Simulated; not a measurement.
## LiZnCu: density-of-states calculation (part 1 of 2)

LiZnCu (slab, 3 atoms in the cell), computed with DFT with r2SCAN, PAW plane waves, Ueff = 1.53 eV on Cu d, spin-polarised.

The structure is a generated slab. Figures and captions count atoms from 1; the log counts them from 0 in places.

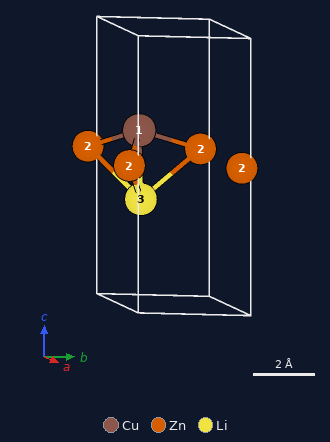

Fig. 1: The structure as given in the input (ball-and-stick view of the cell of the calculation, with the vacuum cut short, seen slightly off an axis; atoms are numbered from 1 in the order of the input). Near neighbours in the crystal (not all of them lie inside the picture): Cu has 1 Li at 2.29 Å and 3 Zn at 2.20 to 2.29 Å; Zn has 3 Cu at 2.20 to 2.29 Å and 3 Li at 2.55 to 2.66 Å; Li has 1 Cu at 2.29 Å and 3 Zn at 2.55 to 2.66 Å.

### Input
```yaml
crystal:
  lattice:
    - [3.597464, 0.0, 0.0]
    - [1.837373, 3.244487, 0.0]
    - [0.0, 0.0, 19.28278621]
  atoms:
    - { symbol: Cu, position: [0.250837, 0.283657, 0.55919233], spin: 1.0 }
    - { symbol: Zn, position: [0.941508, 0.942363, 0.51965745] }
    - { symbol: Li, position: [0.289139, 0.284633, 0.44080767] }
kpoints:
  mp_grid: { grid: [6, 6, 1], shift: [0.0, 0.0, 0.0] }
magnetization:
  spin_polarized: true
scf:
  occupations: { method: gaussian, width: 0.0184 }
  lower_state_search: "off"
  max_iter: 200
hamiltonian:
  pseudopotentials: { kind: paw }
  xc: r2scan
  hubbard:
    sites: [{ species: Cu, l: d, u_eff: 1.53 }]
    projectors: all-electron-ortho-atomic
efield:
  axis: 3
  dipole_correction: true
  amplitude: 0.143
basis:
  ecutwfc: 500
  fft_grid_basis: typed
output:
  forces: true
  stress: true
  eigenvalues: true
  bader: true
  populations: true
  elf: true
  write_potential: true
  volumetric_format: npy
  dos:
    e_range: [-12, 8]
    de: 0.05
    projected: { site_lists: { Cu: [Cu], Li: [Li], Zn: [Zn] } }
    method: { smearing: { sigma: 0.1, scheme: gaussian } }
  write_potential_components: true
  write_density: true
checkpoint:
  read: saved_state
```

Machine: 1 thread of an Arm (aarch64) CPU, shared host.

Command:
```bash
dft run input.yaml --threads 1 --pin off --max-ram 2560MiB --backend cpu --events-out ev --progress --plain --runs-dir out
```

### Log
```
Cu: projections on atomic orbitals take those of the free atom [Ne] 3s2 3p6 3d10 4s1, of charge +0.00 (hamiltonian.pseudopotentials.projection_atoms); the dataset's partial waves leave at most 2.0e-6 of an orbital's norm unspanned inside its sphere
Zn: projections on atomic orbitals take those of the free atom [Ar] 3d10 4s2, of charge +0.00 (hamiltonian.pseudopotentials.projection_atoms); the dataset's partial waves leave at most 6.8e-7 of an orbital's norm unspanned inside its sphere
Li: projections on atomic orbitals take those of the free atom 1s2 2s1, of charge +0.00 (hamiltonian.pseudopotentials.projection_atoms); the dataset's partial waves leave at most 8.9e-11 of an orbital's norm unspanned inside its sphere
Engine: dft, aarch64-unknown-linux-gnu
Pseudopotentials: kind: paw
Pseudopotential: Cu, paw, valence charge 19, recommended cutoff 500 eV (meta_gga), Cu.paw
Pseudopotential: Zn, paw, valence charge 12, recommended cutoff 500 eV (meta_gga), Zn.paw
Pseudopotential: Li, paw, valence charge 3, recommended cutoff 500 eV (meta_gga), Li.paw
Functional definition: r2SCAN
  parameter k0 = 0.174
  parameter k1 = 0.065
  parameter a1 = 4.9479
  exchange = r2scan_x(k0 = k0, k1 = k1, a1 = a1)
  correlation = r2scan_c
Crystal: 3 atoms, lattice volume = 225.067 Å³
Basis set: ecut = 500 eV, 5747 PW (Γ), exchange–correlation on 108×120×576 points (64 copies of the dense FFT grid, shifted against one another)
Bands: 22, of which v1, the nominal top of the filled ones, is band 17 counted from 1 (16 counted from 0)
Symmetry: 1 space group operations
k-points: 20 of 36 (time reversal used)
Non-local potential: Cu, projectors of the file, l = 0: 3, l = 1: 2, l = 2: 3, l = 3: 1
Non-local potential: Zn, projectors of the file, l = 0: 2, l = 1: 2, l = 2: 3, l = 3: 1
Non-local potential: Li, projectors of the file, l = 0: 3, l = 1: 2, l = 2: 1
PAW form: soft (Blöchl's): semilocal exchange-correlation on the pseudo side does not see the compensation charge
PAW frozen core: Cu, regenerated for the run's functional (the file was generated under x = pbe(κ = 0.804, μ = 0.2195149727645171), c = pbe(β = 0.06672455060314922))
PAW frozen core: Zn, regenerated for the run's functional (the file was generated under x = pbe(κ = 0.804, μ = 0.2195149727645171), c = pbe(β = 0.06672455060314922))
PAW one-centre angular grid: Cu, 590 points (default); XC on 160 Gauss nodes
PAW one-centre angular grid: Zn, 590 points (default); XC on 261 of its mesh's 2673 points in the sphere
PAW one-centre angular grid: Li, 302 points (default); XC on 327 of its mesh's 2665 points in the sphere
Initial density: read from a saved state, or passed on in memory by an earlier SCF of this step, an earlier step, the calling program or the single point that the run made first
Starting moments: Σ|m| = 1 μB on 1 of 3 sites; this step starts from the density that it was given
Initial wavefunctions: pseudopotential atomic-orbital guess
Functional: x = r2scan, c = r2scan; τ floored in thin density (d = 2e-4 eV/Å³)
iter 1 solved again at ethr=3.63e-5 eV; its pass at ethr=3.10e-3 eV (dr2=1.23e-2 eV) is discarded
SCF iter   1: F=-10159.897934 eV  HF=-10159.746074 eV  |F-HF|=1.52e-1  |Δ(HF+E_count)|=         —  Δρ=2.55e-3 (↑2.55e-3 ↓2.04e-3)  dr2=9.46e-3  dr2_τ=1.72e-4  dr2_m=1.07e-2  M=0.020 μB ∫|m|=0.027 μB  β_m=0.30  ethr=3.63e-5  p=-0.052 e·Å  D=-4.19e-2 V/Å  ΔV_dip=0.81 eV  dr2_dipole=4.95e-3  V_vac-E_F(+/−)=5.38/2.20 eV  ⟨swp⟩=2.0  Hψ=6864  notcnv=0
efield: sawtooth ramp at fractional position 0.9500 (handed on by an earlier solve), width 0.1000; the density the first Hamiltonian is built on has a dipole p = -0.052 e·Å; the dipole correction subtracts the counter field D = -4.19e-2 V/Å, which shifts the + side's vacuum level by +0.81 eV against the − side's; the planar-averaged density in the ramp window peaks in size at 1.2e-4 e/Å³
preconditioner: auto → none  [metal: Δε(μ)=0.002 eV  Ē_g=8.153 eV  σ=0.018 eV  W_gap=0.06  n_scr=20 (ndim 8)  ℏωp=12.1 eV  f_vac=0.702  D(μ)=6.56/eV (n_scr^D=56)]
SCF iter   2: F=-10159.864829 eV  HF=-10159.847392 eV  |F-HF|=1.74e-2  |Δ(HF+E_count)|=   1.01e-1  Δρ=1.76e-3 (↑1.76e-3 ↓1.50e-3)  dr2=5.19e-2  dr2_τ=1.03e-2  dr2_m=4.64e-3  M=0.029 μB ∫|m|=0.032 μB  β_m=0.30  ethr=2.78e-5  p=-0.019 e·Å  D=-1.52e-2 V/Å  ΔV_dip=0.29 eV  dr2_dipole=1.59e-2  V_vac-E_F(+/−)=5.12/2.45 eV  ⟨swp⟩=4.7  Hψ=2539  notcnv=0  defer=12  κ⁻¹=1.0e0(r=1)
SCF iter   3: F=-10159.915967 eV  HF=-10159.834869 eV  |F-HF|=8.11e-2  |Δ(HF+E_count)|=   1.25e-2  Δρ=1.25e-3 (↑1.25e-3 ↓9.33e-4)  dr2=5.39e-3  dr2_τ=9.26e-4  dr2_m=2.32e-3  M=0.030 μB ∫|m|=0.032 μB  β_m=0.30  ethr=2.78e-5  p=-0.037 e·Å  D=-3.01e-2 V/Å  ΔV_dip=0.58 eV  dr2_dipole=6.91e-4  V_vac-E_F(+/−)=5.24/2.29 eV  ⟨swp⟩=4.0  Hψ=1976  notcnv=0  defer=25  κ⁻¹=1.7e-2(r=2)
SCF iter   4: F=-10159.920319 eV  HF=-10159.867961 eV  |F-HF|=5.24e-2  |Δ(HF+E_count)|=   3.31e-2  Δρ=9.30e-4 (↑9.30e-4 ↓6.38e-4)  dr2=2.75e-3  dr2_τ=4.47e-4  dr2_m=1.19e-3  M=0.040 μB ∫|m|=0.041 μB  β_m=0.30  ethr=1.58e-5  p=-0.038 e·Å  D=-3.07e-2 V/Å  ΔV_dip=0.59 eV  dr2_dipole=4.16e-4  V_vac-E_F(+/−)=5.24/2.28 eV  ⟨swp⟩=3.0  Hψ=1620  notcnv=0  defer=33  κ⁻¹=5.3e-4(r=3)
SCF iter   5: F=-10159.924025 eV  HF=-10159.890127 eV  |F-HF|=3.39e-2  |Δ(HF+E_count)|=   2.22e-2  Δρ=6.94e-4 (↑6.94e-4 ↓4.71e-4)  dr2=7.14e-4  dr2_τ=2.00e-4  dr2_m=6.67e-4  M=0.064 μB ∫|m|=0.065 μB  β_m=1.00  ethr=8.10e-6  p=-0.040 e·Å  D=-3.19e-2 V/Å  ΔV_dip=0.62 eV  dr2_dipole=5.64e-5  V_vac-E_F(+/−)=5.25/2.26 eV  ⟨swp⟩=3.0  Hψ=1559  notcnv=0  defer=34  κ⁻¹=2.0e-4(r=4)
SCF iter   6: F=-10159.928627 eV  HF=-10159.925963 eV  |F-HF|=2.66e-3  |Δ(HF+E_count)|=   3.58e-2  Δρ=2.73e-4 (↑2.73e-4 ↓2.67e-4)  dr2=1.72e-4  dr2_τ=1.77e-5  dr2_m=1.28e-4  M=0.111 μB ∫|m|=0.112 μB  β_m=1.00  ethr=2.10e-6  p=-0.040 e·Å  D=-3.21e-2 V/Å  ΔV_dip=0.62 eV  dr2_dipole=7.83e-5  V_vac-E_F(+/−)=5.25/2.25 eV  ⟨swp⟩=3.3  Hψ=2050  notcnv=0  defer=34  κ⁻¹=1.2e-4(r=5)
SCF iter   7: F=-10159.929218 eV  HF=-10159.928671 eV  |F-HF|=5.47e-4  |Δ(HF+E_count)|=   2.71e-3  Δρ=1.11e-4 (↑1.11e-4 ↓9.69e-5)  dr2=4.22e-5  dr2_τ=5.80e-7  dr2_m=1.86e-5  M=0.111 μB ∫|m|=0.117 μB  β_m=0.30  ethr=5.05e-7  p=-0.037 e·Å  D=-3.00e-2 V/Å  ΔV_dip=0.58 eV  dr2_dipole=6.52e-6  V_vac-E_F(+/−)=5.23/2.27 eV  ⟨swp⟩=3.0  Hψ=1867  notcnv=0  defer=37  κ⁻¹=2.6e-5(r=6)
SCF iter   8: F=-10159.929266 eV  HF=-10159.929197 eV  |F-HF|=6.91e-5  |Δ(HF+E_count)|=   5.26e-4  Δρ=8.44e-5 (↑8.44e-5 ↓6.72e-5)  dr2=3.57e-5  dr2_τ=5.47e-8  dr2_m=1.09e-5  M=0.111 μB ∫|m|=0.118 μB  β_m=1.00  ethr=1.24e-7  p=-0.037 e·Å  D=-2.94e-2 V/Å  ΔV_dip=0.57 eV  dr2_dipole=7.73e-6  V_vac-E_F(+/−)=5.23/2.28 eV  ⟨swp⟩=2.6  Hψ=1430  notcnv=0  defer=38  κ⁻¹=5.5e-6(r=7)
SCF iter   9: F=-10159.929335 eV  HF=-10159.929319 eV  |F-HF|=1.60e-5  |Δ(HF+E_count)|=   1.22e-4  Δρ=3.40e-5 (↑3.12e-5 ↓3.40e-5)  dr2=9.96e-6  dr2_τ=1.13e-8  dr2_m=1.82e-6  M=0.111 μB ∫|m|=0.120 μB  β_m=1.00  ethr=1.05e-7  p=-0.036 e·Å  D=-2.91e-2 V/Å  ΔV_dip=0.56 eV  dr2_dipole=1.89e-6  V_vac-E_F(+/−)=5.23/2.29 eV  ⟨swp⟩=2.5  Hψ=1594  notcnv=0  defer=38  κ⁻¹=1.3e-7(r=8)
SCF iter  10: F=-10159.929353 eV  HF=-10159.929344 eV  |F-HF|=8.91e-6  |Δ(HF+E_count)|=   2.49e-5  Δρ=1.57e-5 (↑1.57e-5 ↓1.46e-5)  dr2=4.94e-7  dr2_τ=2.29e-9  dr2_m=4.47e-7  M=0.111 μB ∫|m|=0.121 μB  β_m=1.00  ethr=2.93e-8  p=-0.036 e·Å  D=-2.89e-2 V/Å  ΔV_dip=0.56 eV  dr2_dipole=8.20e-8  V_vac-E_F(+/−)=5.23/2.30 eV  ⟨swp⟩=2.5  Hψ=1320  notcnv=0  defer=38  κ⁻¹=3.1e-7(r=8)
SCF iter  11: F=-10159.929356 eV  HF=-10159.929352 eV  |F-HF|=4.37e-6  |Δ(HF+E_count)|=   7.98e-6  Δρ=8.16e-6 (↑8.16e-6 ↓7.05e-6)  dr2=1.65e-8  dr2_τ=6.10e-10  dr2_m=1.17e-7  M=0.111 μB ∫|m|=0.122 μB  β_m=1.00  ethr=2.94e-10  p=-0.036 e·Å  D=-2.89e-2 V/Å  ΔV_dip=0.56 eV  dr2_dipole=1.88e-11  V_vac-E_F(+/−)=5.23/2.30 eV  ⟨swp⟩=14.2  Hψ=8041  notcnv=0  κ⁻¹=2.1e-6(r=8)
SCF iter  12: F=-10159.929357 eV  HF=-10159.929355 eV  |F-HF|=2.26e-6  |Δ(HF+E_count)|=   3.05e-6  Δρ=4.35e-6 (↑4.35e-6 ↓4.08e-6)  dr2=4.98e-9  dr2_τ=1.12e-10  dr2_m=3.63e-8  M=0.111 μB ∫|m|=0.122 μB  β_m=1.00  ethr=4.87e-11  p=-0.036 e·Å  D=-2.89e-2 V/Å  ΔV_dip=0.56 eV  dr2_dipole=1.01e-9  V_vac-E_F(+/−)=5.23/2.30 eV  ⟨swp⟩=12.3  Hψ=7417  notcnv=0  κ⁻¹=1.7e-7(r=8)
SCF iter  13: F=-10159.929358 eV  HF=-10159.929356 eV  |F-HF|=1.22e-6  |Δ(HF+E_count)|=   1.37e-6  Δρ=2.65e-6 (↑2.65e-6 ↓2.38e-6)  dr2=5.73e-9  dr2_τ=4.07e-11  dr2_m=1.28e-8  M=0.111 μB ∫|m|=0.122 μB  β_m=1.20  ethr=1.46e-11  p=-0.036 e·Å  D=-2.89e-2 V/Å  ΔV_dip=0.56 eV  dr2_dipole=1.34e-9  V_vac-E_F(+/−)=5.23/2.30 eV  ⟨swp⟩=11.7  Hψ=6812  notcnv=0
Mixer restart at iter 13: flushing history
spin-set hold released at iteration 13 (site moments contracting): the magnetisation degrees of freedom join the quasi-Newton model from the next iteration; the mixer history was flushed
SCF iter  14: F=-10159.929358 eV  HF=-10159.929357 eV  |F-HF|=6.66e-7  |Δ(HF+E_count)|=   6.83e-7  Δρ=1.43e-6 (↑1.23e-6 ↓1.43e-6)  dr2=1.11e-8  dr2_τ=2.83e-11  dr2_m=3.35e-9  M=0.111 μB ∫|m|=0.122 μB  β_m=1.20  ethr=1.46e-11  p=-0.036 e·Å  D=-2.89e-2 V/Å  ΔV_dip=0.56 eV  dr2_dipole=3.17e-9  V_vac-E_F(+/−)=5.23/2.30 eV  ⟨swp⟩=11.0  Hψ=6583  notcnv=0  κ⁻¹=1.0e0(r=1)
SCF iter  15: F=-10159.929358 eV  HF=-10159.929357 eV  |F-HF|=4.69e-7  |Δ(HF+E_count)|=   2.32e-7  Δρ=1.18e-6 (↑1.18e-6 ↓8.53e-7)  dr2=6.94e-9  dr2_τ=2.04e-11  dr2_m=1.93e-9  M=0.111 μB ∫|m|=0.122 μB  β_m=1.20  ethr=1.46e-11  p=-0.036 e·Å  D=-2.89e-2 V/Å  ΔV_dip=0.56 eV  dr2_dipole=2.03e-9  V_vac-E_F(+/−)=5.23/2.30 eV  ⟨swp⟩=9.2  Hψ=5854  notcnv=0  κ⁻¹=5.9e-2(r=2)
iter 16 did not close the SCF: its close was put off for a magnetic moment that had not settled (scf_convergence_deferred on its scf_iter line)
SCF iter  16: F=-10159.929358 eV  HF=-10159.929358 eV  |F-HF|=8.59e-8  |Δ(HF+E_count)|=   4.35e-7  Δρ=3.47e-7 (↑2.84e-7 ↓3.47e-7)  dr2=1.02e-10  dr2_τ=3.59e-12  dr2_m=1.91e-10  M=0.111 μB ∫|m|=0.122 μB  β_m=1.20  ethr=1.46e-11  p=-0.036 e·Å  D=-2.89e-2 V/Å  ΔV_dip=0.56 eV  dr2_dipole=8.10e-12  V_vac-E_F(+/−)=5.23/2.30 eV  ⟨swp⟩=10.9  Hψ=6671  notcnv=0  κ⁻¹=4.7e-3(r=3)
iter 17 did not close the SCF: its close was put off for a magnetic moment that had not settled (scf_convergence_deferred on its scf_iter line)
SCF iter  17: F=-10159.929358 eV  HF=-10159.929358 eV  |F-HF|=1.02e-8  |Δ(HF+E_count)|=   7.99e-8  Δρ=1.86e-7 (↑1.70e-7 ↓1.86e-7)  dr2=1.81e-11  dr2_τ=5.47e-13  dr2_m=6.31e-11  M=0.111 μB ∫|m|=0.122 μB  β_m=1.20  ethr=1.00e-12  p=-0.036 e·Å  D=-2.89e-2 V/Å  ΔV_dip=0.56 eV  dr2_dipole=5.23e-15  V_vac-E_F(+/−)=5.23/2.30 eV  ⟨swp⟩=6.8  Hψ=6153  notcnv=0  κ⁻¹=1.3e-3(r=4)
SCF iter  18: F=-10159.929358 eV  HF=-10159.929358 eV  |F-HF|=1.44e-9  |Δ(HF+E_count)|=   1.00e-8  Δρ=1.07e-7 (↑6.36e-8 ↓1.07e-7)  dr2=5.97e-12  dr2_τ=8.67e-14  dr2_m=1.44e-11  M=0.111 μB ∫|m|=0.122 μB  ethr=1.00e-12  p=-0.036 e·Å  D=-2.89e-2 V/Å  ΔV_dip=0.56 eV  dr2_dipole=7.95e-14  V_vac-E_F(+/−)=5.23/2.30 eV  ⟨swp⟩=5.8  Hψ=5645  notcnv=0
SCF 1 converged in 18 iterations: F = -10159.929358 eV  dr2 = 5.97e-12
  greatest PAW one-centre occupation: 1.000 electrons in one spin orbital (limit 2), on the Cu atom at site 0 (counted from 0), in its partial waves of l = 0
```

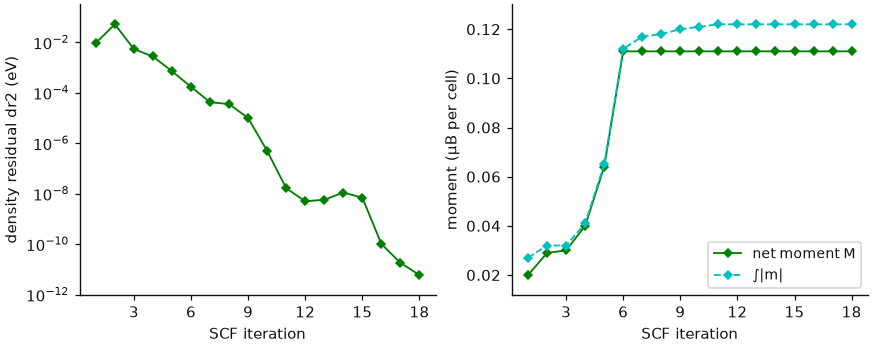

Fig. 2: Convergence of the self-consistent field: density residual dr2 and magnetic moment against the SCF iteration. The residual comes down, with one marked jump up, by a factor of about 5, at step 2. The net moment stays at 0.1 μB per cell.

The run behind this (3 atoms in its input) needed 5.2 min of wall time on one thread (processor not recorded). The program was a development build.
